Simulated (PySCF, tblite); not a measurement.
# C₅H₁₅GeNSi: geometry, infrared bands and NMR shifts

Wanted: the infrared bands and NMR shifts of C₅H₁₅GeNSi (`C=C(C)[C@H](NC)[GeH2][SiH3]`), by calculation.

The runs use tblite 0.8.0 and PySCF 2.14.0, with density-fitted response routines of our own; the level of theory stands in each step. All values are computed, except where a source is named. Atoms are numbered from 0 throughout.

## (1) The molecule as given

23 atoms, charge 0, multiplicity 1; geometry from: force field or distance geometry start.

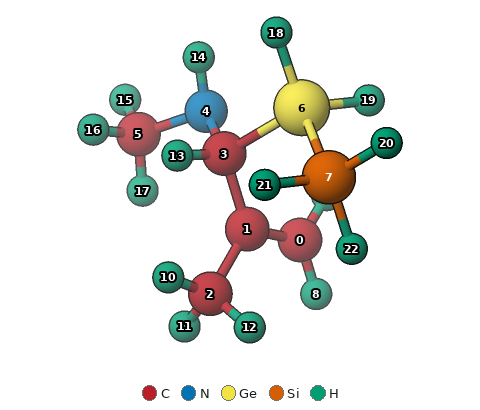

The starting geometry (carbon red, nitrogen blue, germanium yellow, silicon orange, hydrogen teal), atoms numbered.

## (2) Geometry optimisation with GFN2-xTB

The job: settings as JSON, then the geometry in Å.

```
{"job": {"kind": "relax", "xc": "GFN2-xTB", "basis": "xTB"}, "charge": 0, "multiplicity": 1}
C     -1.389000    -1.158900    -0.941200
C     -0.742500    -0.658600     0.110600
C     -0.747200    -1.434500     1.418500
C      0.009800     0.661900     0.016000
N     -0.864600     1.724400    -0.472600
C     -1.849100     2.130200     0.529600
Ge     1.552200     0.438600    -1.167600
Si     2.896400    -1.267000    -0.357800
H     -1.930300    -2.100300    -0.871400
H     -1.413000    -0.625900    -1.882600
H     -0.170500    -0.918100     2.200900
H     -1.806000    -1.540500     1.775000
H     -0.324800    -2.438600     1.268800
H      0.433700     0.940200     1.012400
H     -0.273200     2.575100    -0.672700
H     -2.465800     2.962300     0.143900
H     -1.337700     2.488200     1.461000
H     -2.526100     1.282400     0.776300
H      2.363500     1.757700    -1.195500
H      1.071700     0.087100    -2.587300
H      4.051900    -1.431700    -1.239100
H      3.337800    -0.935900     0.999200
H      2.118100    -2.511100    -0.314400
```

Run with:

```console
OMP_NUM_THREADS=1 python probes_run.py task.json out
```

One launch serves the whole session: the jobs run in the order shown.

The program printed:

```text
step      E/eV     max force
  0    -677.02924    1.216
  1    -677.10656    0.485
  2    -677.14787    0.479
  3    -677.16291    0.311
  4    -677.18073    0.302
  5    -677.19653    0.379
  6    -677.20949    0.294
  7    -677.21922    0.209
  8    -677.22689    0.194
  9    -677.23155    0.114
 10    -677.23416    0.088
 11    -677.23619    0.100
 12    -677.23833    0.125
 13    -677.24018    0.103
 14    -677.24154    0.087
 15    -677.24268    0.075
 16    -677.24385    0.095
 17    -677.24485    0.071
 18    -677.24549    0.043
 19    -677.24593    0.041
 20    -677.24639    0.059
 21    -677.24696    0.073
 22    -677.24760    0.063
 23    -677.24825    0.067
 24    -677.24895    0.066
 25    -677.24979    0.086
 26    -677.25074    0.104
 27    -677.25167    0.083
 28    -677.25251    0.071
 29    -677.25335    0.062
 30    -677.25439    0.103
 31    -677.25578    0.132
 32    -677.25750    0.124
 33    -677.25944    0.121
 34    -677.26145    0.096
 35    -677.26353    0.111
 36    -677.26579    0.136
 37    -677.26828    0.121
 38    -677.27073    0.132
 39    -677.27281    0.129
 40    -677.27469    0.096
 41    -677.27687    0.123
 42    -677.27938    0.126
 43    -677.28150    0.084
 44    -677.28281    0.083
 45    -677.28376    0.072
 46    -677.28496    0.092
 47    -677.28662    0.125
 48    -677.28806    0.113
 49    -677.28933    0.093
 50    -677.29020    0.057
 51    -677.29128    0.071
 52    -677.29223    0.081
 53    -677.29397    0.092
 54    -677.29529    0.065
 55    -677.29633    0.056
 56    -677.29706    0.055
 57    -677.29773    0.059
 58    -677.29832    0.056
 59    -677.29885    0.052
 60    -677.29941    0.057
 61    -677.30009    0.079
 62    -677.30095    0.099
 63    -677.30201    0.081
 64    -677.30346    0.080
 65    -677.30445    0.081
 66    -677.30616    0.082
 67    -677.30761    0.090
 68    -677.30910    0.134
 69    -677.31037    0.170
 70    -677.31244    0.141
 71    -677.31539    0.114
 72    -677.32077    0.146
 73    -677.32301    0.165
 74    -677.32657    0.150
 75    -677.32882    0.126
 76    -677.33146    0.127
 77    -677.33316    0.110
 78    -677.33512    0.077
 79    -677.33615    0.067
 80    -677.33718    0.066
 81    -677.33797    0.060
 82    -677.33873    0.054
 83    -677.33937    0.053
 84    -677.34012    0.055
 85    -677.34101    0.070
 86    -677.34181    0.050
 87    -677.34225    0.046
 88    -677.34261    0.048
 89    -677.34292    0.053
 90    -677.34354    0.042
 91    -677.34387    0.034
 92    -677.34414    0.034
 93    -677.34431    0.033
 94    -677.34457    0.031
 95    -677.34495    0.043
 96    -677.34544    0.045
 97    -677.34593    0.048
 98    -677.34640    0.050
 99    -677.34688    0.053
100    -677.34740    0.043
101    -677.34790    0.049
102    -677.34831    0.036
103    -677.34861    0.043
104    -677.34884    0.029
105    -677.34903    0.030
106    -677.34919    0.027
107    -677.34930    0.032
108    -677.34949    0.031
109    -677.34967    0.026
110    -677.34981    0.022
111    -677.34989    0.019
112    -677.34996    0.021
113    -677.35005    0.020
114    -677.35016    0.028
115    -677.35028    0.028
116    -677.35042    0.026
117    -677.35055    0.026
118    -677.35065    0.024
119    -677.35072    0.020
120    -677.35080    0.020
121    -677.35090    0.023
122    -677.35101    0.023
123    -677.35112    0.031
124    -677.35123    0.031
125    -677.35136    0.025
126    -677.35150    0.025
127    -677.35160    0.023
128    -677.35165    0.022
129    -677.35169    0.016
130    -677.35173    0.011
131    -677.35177    0.013
132    -677.35181    0.010
133    -677.35184    0.009
```

Hardware: 1 thread of Arm Neoverse N1, shared host.

Step by step: (not every step is listed)

```csv
step,energy from step 0 (eV),largest force (eV/Å)
0,0.0000,1.2164
1,-0.0773,0.4846
2,-0.1186,0.4786
3,-0.1337,0.3113
4,-0.1515,0.3024
5,-0.1673,0.3793
6,-0.1803,0.2942
7,-0.1900,0.2094
8,-0.1977,0.1939
20,-0.2172,0.0591
32,-0.2283,0.1243
44,-0.2536,0.0828
56,-0.2678,0.0551
68,-0.2799,0.1340
80,-0.3079,0.0659
92,-0.3149,0.0340
104,-0.3196,0.0292
116,-0.3212,0.0260
128,-0.3224,0.0218
129,-0.3225,0.0164
130,-0.3225,0.0108
131,-0.3225,0.0132
132,-0.3226,0.0100
133,-0.3226,0.0088
```

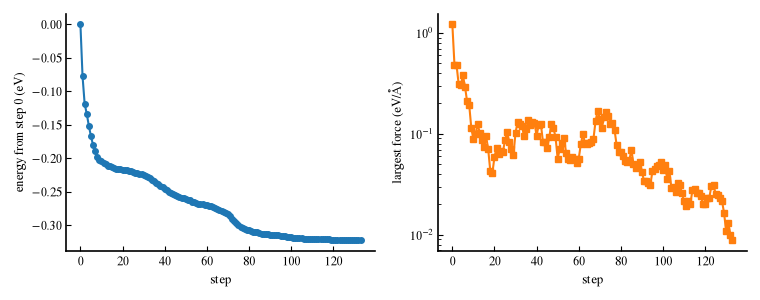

Energy and largest force along the relaxation.

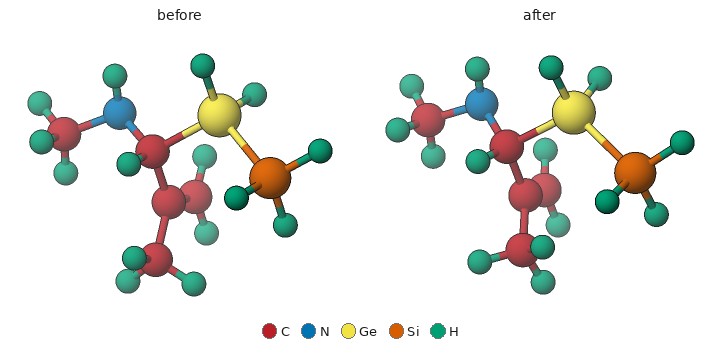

Before and after, at one scale.

Distances of close pairs at the start and the end, largest changes first:

```csv
bond,before (Å),after (Å),change (Å)
C3–Ge6,1.957,2.009,+0.052
N4–H14,1.055,1.018,-0.037
C2–H11,1.122,1.091,-0.031
Ge6–H19,1.539,1.508,-0.031
Ge6–Si7,2.318,2.345,+0.027
C1–C3,1.523,1.499,-0.024
Ge6–H18,1.549,1.526,-0.023
C5–H17,1.113,1.090,-0.023
```

The end geometry stands in the next job.

## (3) Infrared spectrum with GFN2-xTB

The job: settings as JSON, then the geometry in Å.

```
{"job": {"kind": "ir", "xc": "GFN2-xTB", "basis": "xTB"}, "charge": 0, "multiplicity": 1}
C     -1.572582    -1.034179    -0.793106
C     -0.776322    -0.638210     0.188770
C     -0.488001    -1.482143     1.392586
C     -0.071265     0.683887     0.152256
N     -0.854267     1.703040    -0.521925
C     -2.013427     2.126593     0.238111
Ge     1.622749     0.452735    -0.902673
Si     2.963557    -1.396285    -0.372521
H     -2.075847    -1.986397    -0.770742
H     -1.761687    -0.394348    -1.637475
H      0.589372    -1.557996     1.552962
H     -0.924984    -1.028319     2.283021
H     -0.897915    -2.482141     1.276538
H      0.172384     0.977156     1.191765
H     -0.261849     2.512163    -0.697717
H     -2.548182     2.889881    -0.325095
H     -1.756987     2.532369     1.229684
H     -2.670901     1.268901     0.378326
H      2.359492     1.782158    -0.767008
H      1.178905     0.504881    -2.343274
H      4.151199    -1.447592    -1.223657
H      3.413809    -1.315771     1.020523
H      2.217995    -2.643399    -0.539271
```

The program printed:

```text
mode    cm-1     km/mol
  1      26.1      0.34
  2      59.3      0.22
  3      85.1      0.27
  4     101.9      0.08
  5     110.8      2.27
  6     129.4      0.17
  7     159.8      0.06
  8     168.3      2.28
  9     196.1      0.45
 10     271.9      4.47
 11     290.0      5.82
 12     309.7     28.38
 13     369.2      2.53
 14     394.6      2.37
 15     447.6     22.39
 16     461.5     21.01
 17     474.5      0.85
 18     516.3     12.56
 19     586.3      9.94
 20     637.3    457.27
 21     663.9    140.12
 22     755.2      1.78
 23     779.5    452.15
 24     791.6    150.43
 25     795.3    114.81
 26     803.4     90.09
 27     875.3     83.05
 28     881.5     66.72
 29     897.3     51.09
 30     962.7      9.25
 31     993.4     13.48
 32    1025.0      1.88
 33    1037.1      4.14
 34    1116.6      2.51
 35    1128.1     20.10
 36    1148.5     21.86
 37    1178.4     10.32
 38    1245.2     23.30
 39    1326.6     18.86
 40    1390.2      2.60
 41    1395.4     13.11
 42    1408.0      4.94
 43    1414.5      6.29
 44    1479.1      2.80
 45    1485.4      3.56
 46    1488.5      2.49
 47    1500.7      3.45
 48    1716.5     16.75
 49    1814.9    481.10
 50    1956.0    446.05
 51    2228.9    274.63
 52    2261.6    217.64
 53    2265.0    365.72
 54    2734.7     92.12
 55    2845.4    104.91
 56    2973.9     47.08
 57    2995.2     28.22
 58    3012.0     25.02
 59    3015.4     48.52
 60    3041.4     25.38
 61    3097.6     25.04
 62    3133.3     33.96
 63    3308.9     14.49
```

The strongest bands and the atoms that carry them (share of the mass-weighted mode):

```csv
cm⁻¹,km/mol,atoms
637,457.3,H18 66 %
780,452.1,"H22 31 %, H21 26 %, H20 18 %"
792,150.4,"H22 42 %, H21 39 %, H20 14 %"
1815,481.1,H18 92 %
1956,446.1,H19 92 %
2229,274.6,H21 97 %
2262,217.6,"H22 81 %, H20 17 %"
2265,365.7,"H20 80 %, H22 16 %"
```

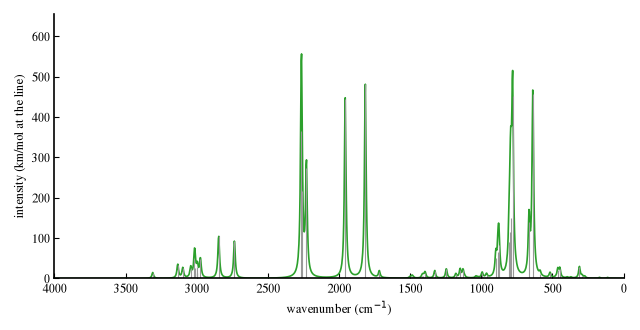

The infrared spectrum from these modes, unscaled. Lines are broadened to a width of 14 cm⁻¹ (Lorentzian).

## (4) Shielding tensors: PBE0/pcSseg-1

Settings changed since step 3:

```diff
@@ -1,2 +1,2 @@
-{"job": {"kind": "ir", "xc": "GFN2-xTB", "basis": "xTB"}, "charge": 0, "multiplicity": 1}
+{"job": {"kind": "nmr", "xc": "PBE0", "basis": "pcSseg-1"}, "charge": 0, "multiplicity": 1}
 C     -1.572582    -1.034179    -0.793106
```

With the program's defaults for keys left out, this is: GIAO PBE0/pcSseg-1 NMR shielding, non-relativistic, gas phase.

The program printed:

```text
coarse grid: 81928 points
cycle   1  E = -2619.7213359761  dE = -5.480e-02  |g| = 9.307e-01  |ddm| = 4.327e+00
cycle   2  E = -2619.6866901219  dE =  3.465e-02  |g| = 9.654e-01  |ddm| = 1.312e+00
cycle   3  E = -2619.8057882024  dE = -1.191e-01  |g| = 1.172e-01  |ddm| = 8.840e-01
cycle   4  E = -2619.8081701452  dE = -2.382e-03  |g| = 5.108e-02  |ddm| = 1.615e-01
cycle   5  E = -2619.8087258316  dE = -5.557e-04  |g| = 1.034e-02  |ddm| = 5.519e-02
cycle   6  E = -2619.8087485841  dE = -2.275e-05  |g| = 3.912e-03  |ddm| = 1.388e-02
cycle   7  E = -2619.8087520676  dE = -3.483e-06  |g| = 1.053e-03  |ddm| = 4.424e-03
final grid: 172576 points
cycle   8  E = -2619.8087557042  dE =  2.143e-07  |g| = 1.617e-03  |ddm| = 4.522e-03
cycle   9  E = -2619.8087545381  dE =  1.166e-06  |g| = 2.706e-03  |ddm| = 4.558e-03
cycle  10  E = -2619.8087563661  dE = -1.828e-06  |g| = 2.164e-04  |ddm| = 2.707e-03
cycle  11  E = -2619.8087563778  dE = -1.175e-08  |g| = 4.025e-05  |ddm| = 2.733e-04
cycle  12  E = -2619.8087563781  dE = -2.819e-10  |g| = 5.844e-06  |ddm| = 3.998e-05
converged SCF energy = -2619.8087563781

GIAO shielding tensors (ppm)
atom      isotropic    diamagn.    paramagn.     s11        s22        s33       span
  0 C       71.715     253.616    -181.902    -40.903     91.986    164.061    204.964
  1 C       34.262     264.338    -230.076    -91.000     37.689    156.096    247.096
  2 C      160.447     247.947     -87.500    143.708    152.353    185.278     41.570
  3 C      125.279     251.038    -125.759    109.588    115.748    150.502     40.914
  4 N      210.309     319.803    -109.494    176.164    210.785    243.979     67.815
  5 C      150.231     245.304     -95.073    116.500    146.709    187.485     70.985
  6 Ge    1551.211    2758.727   -1207.517   1437.495   1504.398   1711.738    274.243
  7 Si     464.449     879.906    -415.457    455.774    465.595    471.977     16.202
  8 H       26.393      31.946      -5.553     23.041     25.575     30.563      7.522
  9 H       25.899      33.591      -7.691     22.003     24.302     31.393      9.390
 10 H       30.237      32.357      -2.120     25.131     31.233     34.348      9.217
 11 H       29.859      30.372      -0.513     25.896     27.811     35.868      9.972
 12 H       29.811      30.749      -0.938     26.149     27.576     35.709      9.560
 13 H       28.810      35.811      -7.002     25.741     28.917     31.771      6.030
 14 H       30.932      35.116      -4.184     20.164     33.481     39.151     18.987
 15 H       29.171      28.142       1.029     24.048     26.672     36.793     12.745
 16 H       29.702      29.581       0.121     25.402     27.042     36.661     11.259
 17 H       28.783      30.496      -1.714     23.669     29.007     33.671     10.003
 18 H       27.784      31.309      -3.525     20.918     23.151     39.283     18.365
 19 H       28.167      31.660      -3.493     21.579     24.186     38.737     17.158
 20 H       28.247      28.070       0.177     24.118     25.393     35.229     11.111
 21 H       28.131      28.739      -0.608     24.411     26.077     33.905      9.494
 22 H       28.215      28.855      -0.641     23.902     27.337     33.405      9.503
```

Wall time 2.2 min (1 thread of Arm Neoverse N1, shared host); peak memory 1.1 GiB.

The references, computed at this level on geometries of the same kind, shield at (ppm): 1H TMS 31.72, 13C TMS 186.9, 29Si TMS 349.2, 15N NH3 267.7, 73Ge GeMe4 1331. Their shielding less the atom's gives the shift. The references are single molecules in the gas phase, so shifts against H2O, NH3, PH3, H3PO4 or CFCl3 are not on the usual liquid scales and can be off by tens of ppm. Atoms listed in one row are averaged.

```csv
atoms,environment,σ (ppm),δ (ppm)
C1,fully substituted alkene carbon,34.3,152.7
C0,terminal =CH2 carbon,71.7,115.2
C3,allylic sp3 CH bonded to Ge and N,125.3,61.6
C5,methyl carbon bonded to N,150.2,36.7
C2,allylic methyl carbon,160.4,26.5
H9,hydrogen on a terminal =CH2 carbon,25.90,5.82
H8,hydrogen on a terminal =CH2 carbon,26.39,5.32
H18,"hydrogen on a germanium bonded to C, Si",27.78,3.93
H19,"hydrogen on a germanium bonded to C, Si",28.17,3.55
"H20, H21, H22",hydrogen on a silicon bonded to Ge,28.20,3.52
H13,hydrogen on an allylic sp3 CH bonded to Ge and N,28.81,2.91
"H15, H16, H17",hydrogen on a methyl carbon bonded to N,29.22,2.50
"H10, H11, H12",hydrogen on an allylic methyl carbon,29.97,1.75
H14,hydrogen on an amine nitrogen,30.93,0.78
N4,amine nitrogen,210.3,57.4
Ge6,"germanium bonded to C, Si, 2 H",1551,-220
Si7,"silicon bonded to Ge, 3 H",464.4,-115.3
```

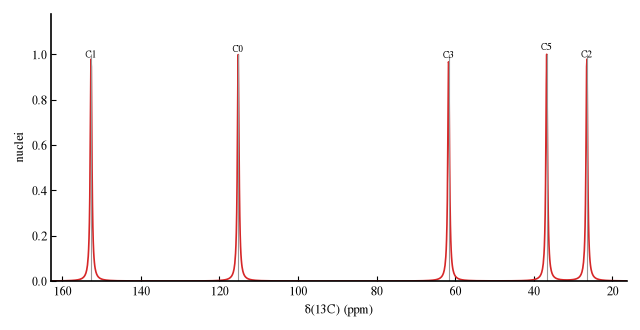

13C lines at the computed shifts, without couplings. Lines are broadened to a width of 0.50 ppm (Lorentzian).

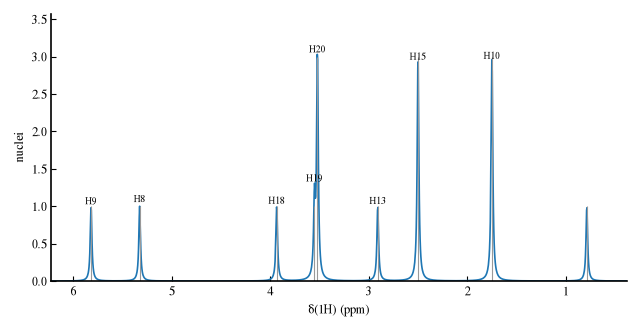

1H lines at the computed shifts, without couplings. Lines are broadened to a width of 0.02 ppm (Lorentzian).

The run also stored atomic charges by several schemes (e):

```csv
atoms,Mulliken,IAO,Hirshfeld,ESP fit
C0,-0.02,-0.35,-0.12,-0.50
C1,-0.46,0.02,0.00,0.37
C2,-0.14,-0.42,-0.12,-0.57
C3,-0.26,-0.21,-0.05,-0.07
N4,-0.46,-0.40,-0.15,-0.64
C5,-0.11,-0.31,-0.08,-0.06
Ge6,0.07,0.33,0.23,0.04
Si7,0.33,0.30,0.22,0.26
```

IAO charges:

C0 -0.35; C1 0.02; C2 -0.42; C3 -0.21; N4 -0.40; C5 -0.31; Ge6 0.33; Si7 0.30; H8 0.14; H9 0.16; H10 0.14; H11 0.15; H12 0.15; H13 0.10; H14 0.24; H15 0.15; H16 0.10; H17 0.15; H18 -0.09; H19 -0.07; H20 -0.09; H21 -0.10; H22 -0.09

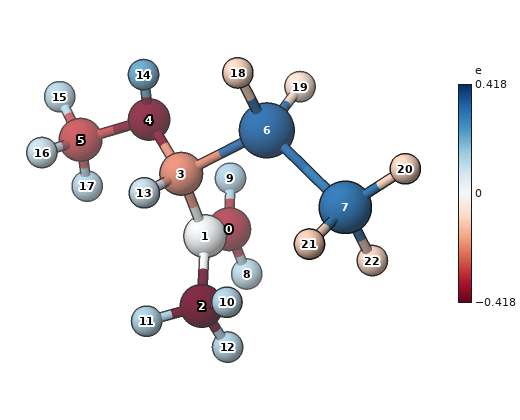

IAO charges, as colours on the atoms.

Mayer bond orders: C0–C1 1.97, C1–C2 1.05, C1–C3 0.96, C3–N4 0.99, N4–C5 0.99, C3–Ge6 0.84, Ge6–Si7 0.91.

Orbitals, density, ELF and potential are computed afterwards from the orbital file.

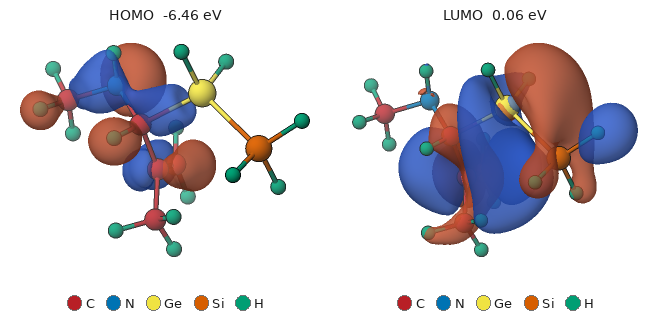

PBE0/pcSseg-1 orbitals near the gap, drawn at the value that encloses 70 % of each; the two colours are the two signs.

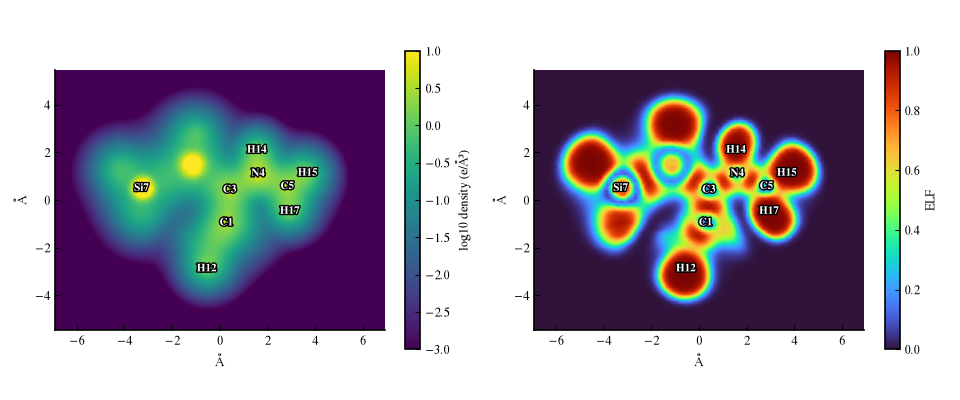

Density (left) and ELF (right) in a plane through or near 9 of the atoms.

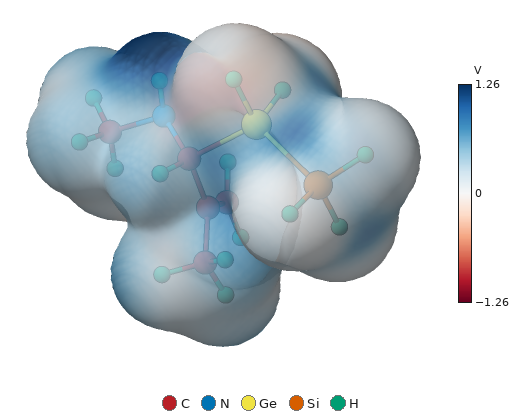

Electrostatic potential on the surface of density 0.002 e/bohr³; red is low, blue high. It runs from -1.26 V near N4 to 1.13 V near H14.

## (5) Summary of results

| quantity | value |
| --- | --- |
| strongest single infrared mode (GFN2-xTB) | 1815 cm⁻¹, 481 km/mol |
| zero-point energy (GFN2-xTB) | 111.7 kcal/mol |
| 13C shifts against TMS (PBE0/pcSseg-1) | 152.7, 115.2, 61.6, 36.7, 26.5 ppm |
| 1H shifts against TMS (PBE0/pcSseg-1, means over atoms taken as alike) | 5.82, 5.32, 3.93, 3.55, 3.52, 2.91, 2.50, 1.75, 0.78 ppm |
| 15N shifts against NH3 (PBE0/pcSseg-1) | 57.4 ppm |
| 73Ge shifts against GeMe4 (PBE0/pcSseg-1) | -220 ppm |
| 29Si shifts against TMS (PBE0/pcSseg-1) | -115.3 ppm |
| surface potential, least and greatest | -1.26 V and 1.13 V |

In words: Relaxing lowered the energy by 0.323 eV in 133 steps; the close pair that moved most is C3–Ge6, from 1.957 to 2.009 Å. No mode is imaginary among the 63: a minimum at this level. The strongest single mode, at 1815 cm⁻¹, moves mainly H18. GFN2-xTB is a fitted tight-binding method: band positions and strengths are rough. Its intensities can rank the bands wrongly. C1 (fully substituted alkene carbon) lies farthest downfield among carbon, at 152.7 ppm; the olefinic region. At PBE0/pcSseg-1: The widest tensor belongs to Ge6: span 274 ppm, with a paramagnetic part of -1208 ppm. Spin-orbit coupling is left out, which matters for shieldings and couplings at and beside the heavy atoms.
